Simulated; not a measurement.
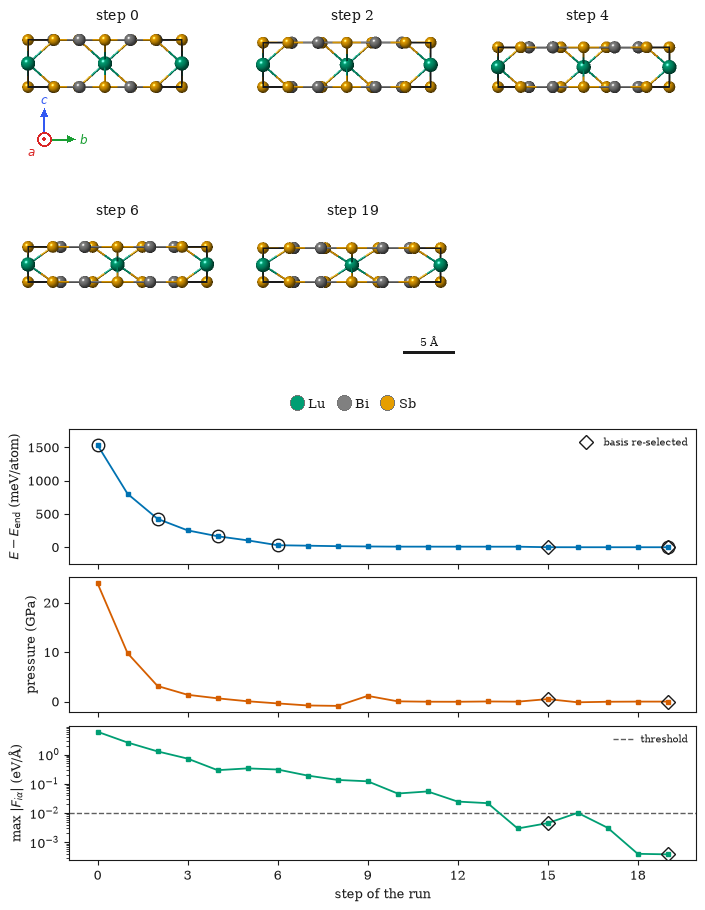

Frames of a relaxation of a crystal of LuBi₂Sb₃ (built on the SrCu2O3-65 type type), marked on the history of the run. Style: ball-and-stick. Shown: the conventional cell (2 times the calculation's cell), along the a axis. Lengths and directions refer to the drawn axes.

All numbers below come from DFT, PBEsol, plane waves, PAW.

The input:
```yaml
crystal:
  lattice:
    - [2.60217864, -7.58179652, 0.0]
    - [2.60217864, 7.58179652, 0.0]
    - [0.0, 0.0, 4.64195768]
  atoms:
    - { symbol: Lu, position: [0.0, 0.0, 0.5] }
    - { symbol: Bi, position: [0.66521986, 0.33478014, 0.0] }
    - { symbol: Bi, position: [0.33478014, 0.66521986, 0.0] }
    - { symbol: Sb, position: [0.17026452, 0.82973548, 0.0] }
    - { symbol: Sb, position: [0.82973548, 0.17026452, 0.0] }
    - { symbol: Sb, position: [0.5, 0.5, 0.0] }
kpoints:
  mp_grid: { grid: [4, 4, 4] }
hamiltonian:
  xc: pbesol
scf:
  occupations: { method: fermi_dirac, width: 0.03 }
relax:
  f_tol: 0.01
  cell: {}
  max_steps: 120
```

Run as
```bash
dft run input.yaml --threads 2 --pin off --max-ram 2211MiB --backend cpu --events-out ev --progress --plain --runs-dir out
```

> Describe the path.

Over 17 accepted moves (19 points after the start) the energy falls by 1536 meV per atom. Largest force component: 6 eV/Å at the start, 0.00039 eV/Å at the end. Pressure: 23.93 GPa at the start and 0.00 GPa at the end. At 2 points the geometry stayed and the basis and grid were re-selected for the new cell (energy shift of 7.6 meV per atom at most each time). The largest moves relative to the cell, 0.37 Å, are those of Sb4 and Sb5. Sb4 goes along +b. Largest moves by element: Sb 0.37 Å, Bi 0.15 Å. Lu stays in place. Cell: a 5.204 → 6.047 Å (+16.2 %), b 15.164 → 17.513 Å (+15.5 %), c 4.642 → 3.344 Å (−28.0 %). Volume −3.3 %. Among the contacts that change: Lu1–Lu1 4.642 → 3.344 Å, Bi2–Sb5 2.495 → 3.104 Å, Bi2–Sb6 2.505 → 3.039 Å, Bi2–Sb4 2.603 → 3.054 Å. Among the angles between lasting bonds that change: Lu1–Sb6–Lu1 83.5° → 57.9°, Lu1–Sb6–Lu1 96.5° → 122.1°, Lu1–Sb4–Lu1 83.9° → 65.2°. The space group stays Cmmm (No. 65). Cost: 2.4 min on 2 threads of Arm Neoverse V2, with other jobs on the host, peak memory 0.63 GiB. From step 0 to 2: Sb atoms move most (0.34 Å), volume +8.9 %, energy −1109 meV per atom. From step 2 to 4: Sb atoms move most (0.28 Å), volume −5.5 %, energy −262 meV per atom. From step 4 to 6: Sb atoms move most (0.10 Å), volume −5.3 %, energy −135 meV per atom. From step 6 to 19: Sb atoms move most (0.18 Å), volume −0.8 %, energy −30.3 meV per atom.

```
step  E − E(0), meV/atom  largest force component, eV/Å  pressure, GPa  volume, Å³/atom                      note
   0                0.00                         5.9960          23.93           30.527                          
   1             -732.34                         2.5723           9.80           32.905                          
   2            -1108.98                         1.2787           3.16           33.247                          
   3            -1282.25                         0.7251           1.38           32.348                          
   4            -1370.82                         0.2919           0.66           31.404                          
   5            -1432.56                         0.3357           0.07           30.604                          
   6            -1505.67                         0.3073          -0.37           29.756                          
   7            -1512.64                         0.1906          -0.78           29.366                          
   8            -1520.17                         0.1352          -0.87           29.638                          
   9            -1524.50                         0.1215           1.16           28.774                          
  10            -1527.06                         0.0464           0.06           29.235                          
  11            -1527.21                         0.0546          -0.02           29.294                          
  12            -1527.68                         0.0246          -0.03           29.286                          
  13            -1527.86                         0.0217           0.03           29.265                          
  14            -1527.87                         0.0030          -0.01           29.288                          
  15            -1535.42                         0.0045           0.51           29.288  same geometry, new basis
  16            -1535.85                         0.0101          -0.14           29.565                          
  17            -1535.94                         0.0031          -0.03           29.537                          
  18            -1535.95                         0.0004           0.00           29.516                          
  19            -1536.00                         0.0004           0.00           29.516  same geometry, new basis
```
